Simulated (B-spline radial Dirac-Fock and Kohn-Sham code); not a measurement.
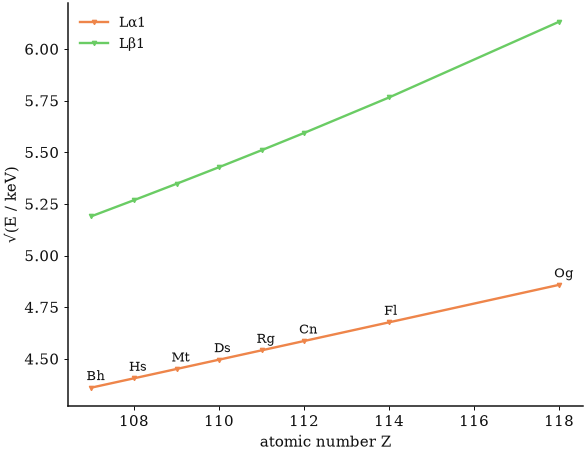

**Figure.** A Moseley plot: square roots of X-ray line energies of free neutral atoms against atomic number. It refers to Bh, Hs, Mt, Ds, Rg, Cn, Fl and Og. Method: Dirac–Fock ΔSCF (average of configuration, Fermi nucleus, Breit and QED terms, no correlation) (computed with a radial B-spline solver).

Lα1 runs from 19.01 keV (Bh) to 23.60 keV (Og), and its square root rises by 0.0452 √keV a unit of Z on average; Lβ1 runs from 26.94 keV (Bh) to 37.60 keV (Og), and its square root rises by 0.0856 √keV a unit of Z on average. The non-relativistic hydrogen-like slope for Lα1 is 0.0435 √keV.
